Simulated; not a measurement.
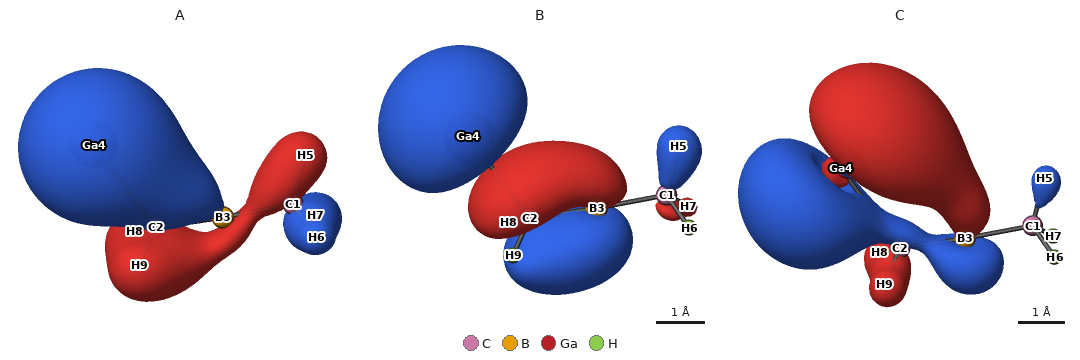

Figure 1: C₂H₅BGa (charge +1). Three frontier orbitals at ±0.08 Å⁻³ᐟ² (blue and red are the two phases), in no order.

Geometry: PBE0-D3(BJ)/def2-SVP.

The calculation used isolated molecule in a Gaussian basis; Kohn-Sham density functional theory, functional PBE0.

Input file:

```
crystal:
  periodic: [false, false, false]
  atoms:
    - {symbol: C, position_ang: [-0.515751, 0.950350, -0.252641]}
    - {symbol: C, position_ang: [-0.730515, -1.765009, -1.323060]}
    - {symbol: B, position_ang: [-0.590971, -0.442833, -0.801860]}
    - {symbol: Ga, position_ang: [-2.867195, -2.430086, -1.903781]}
    - {symbol: H, position_ang: [-1.466100, 1.502903, -0.326264]}
    - {symbol: H, position_ang: [-0.218256, 0.896593, 0.811379]}
    - {symbol: H, position_ang: [0.275720, 1.517074, -0.775070]}
    - {symbol: H, position_ang: [-0.249415, -1.931226, -2.302783]}
    - {symbol: H, position_ang: [-0.508978, -2.573614, -0.604801]}
basis:
  gaussian: {orbitals: def2-TZVPD}
total_charge: 1
hamiltonian: {xc: pbe0}
output: {forces: true, orbitals: {seedname: orbitals}}
```

Run with:

```sh
dft run input.yaml --threads 2 --pin off --max-ram 4350MiB --events-out events.jsonl --progress --plain --runs-dir runs
```

**Order the three orbitals by energy and name them.**

A is the HOMO−1 (−15.26 eV). Its weight (Hirshfeld) is mainly on Ga4 (about 55 %) and C2 (about 25 %). B is the HOMO (−11.61 eV). Its weight (Hirshfeld) is mainly on Ga4 (about 50 %), C2 (about 30 %) and B3 (about 15 %). C is the LUMO (−6.34 eV). By Hirshfeld shares it lies mainly on Ga4 (about 80 %), B3 (about 10 %) and C2 (about 5 %).

**What is the HOMO–LUMO gap?**

5.27 eV between the orbital energies.

The run behind this (9 atoms in its input) took 8.1 s on 2 threads of Arm Neoverse V1. The host was shared, so the time is rough. The program was a development build.
